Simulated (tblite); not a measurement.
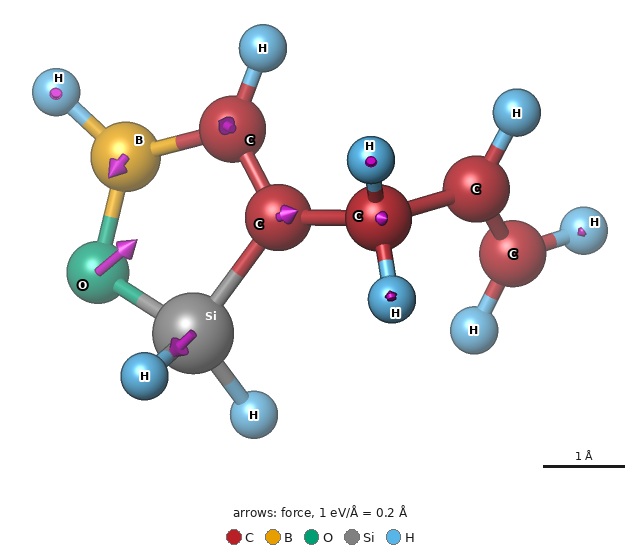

Starting geometry of C5H9BOSi with the computed forces as purple arrows. The picture is a ball-and-stick view, seen face on.

Computed with GFN2-xTB geometry optimisation, gas phase in tblite 0.8.0. 

Question: What follows when this structure is relaxed?

Answer: It isn't relaxed: the largest force vector, on the O atom, is 3.59 eV/Å. The final displacements have little in common with the starting forces (cosine between the two patterns 0.10). Over 168 geometry steps the energy falls by 75.3 kJ/mol. The atom that moves furthest after the best rigid fit is an H atom (1.60 Å). Largest moves by element: H 1.60 Å, C 0.75 Å, B 0.57 Å, Si 0.54 Å, O 0.26 Å. Some distances before and after: B–O 1.480 → 1.355 Å, C–Si 1.820 → 1.897 Å, O–Si 1.722 → 1.652 Å, C–H 1.115 → 1.093 Å. Among the angles between lasting bonds that change: B–O–Si 102.5° → 115.3°, C–B–H 118.3° → 128.4°, C–Si–O 99.7° → 92.7°. Among other motions, torsion angles change about C–C by about 50°, C–C by about 45°, B–O by about 20°. Cost: 1 s on 1 thread of Arm Neoverse V2, on a shared host.
